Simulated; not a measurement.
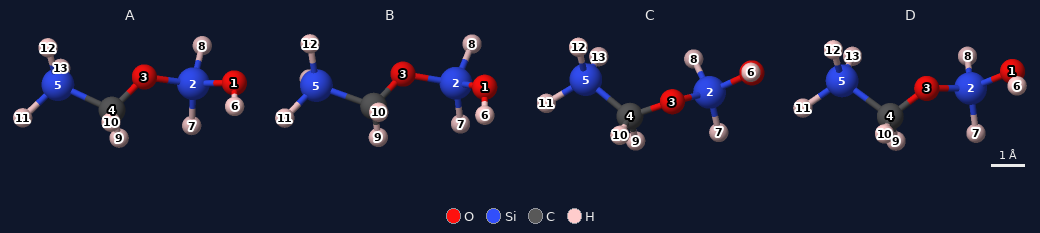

4 geometries from one relaxation of CH8O2Si2, in shuffled order. Style: ball-and-stick. Shown at a tilt.

The run was meant to prepare an end point of a later path (hydrogen shift) calculation, from a guessed geometry; whether the relaxed structure still is that end point isn't judged here.

Method: RKS B3LYP/cc-pVDZ. Set-up: no spin polarisation; force threshold 0.02 eV/Å; at most 50 steps.

### Order the frames from highest to lowest energy.

C, D, A, B. They are steps 0, 6, 21, 33, at +46.7 kJ/mol, +4.42 kJ/mol, +2.84 kJ/mol relative to the last. The largest move after the best rigid fit is that of H6, 1.35 Å. Largest moves by element: H 1.35 Å, O 1.33 Å, C 0.37 Å, Si 0.35 Å. Near-neighbour distances that change, for instance: C4–Si5 1.846 → 1.911 Å, O1–Si2 1.627 → 1.684 Å, Si2–H7 1.447 → 1.500 Å, C4–H10 1.058 → 1.108 Å. Bond angles that change, for instance: O3–C4–Si5 123.4° → 107.8°, O3–C4–H9 103.5° → 111.5°, O1–Si2–O3 107.9° → 113.8°. Among other motions, groups turn about Si2–O3 by about 110°, O3–C4 by about 80°, O1–Si2 by about 75°. Over 28 accepted moves (33 points after the start) the energy falls by 46.7 kJ/mol. The largest force component goes from 3.4 to 0.02 eV/Å. The line search rejected the trial steps at points 7, 17, 18, 24, 25 of the run, counted from 0. The run took 2.5 min on 2 threads of Intel(R) Xeon(R) Platinum 8259CL CPU @ 2.50GHz (Skylake/Cascade Lake), on a shared host, peak memory 0.31 GiB.
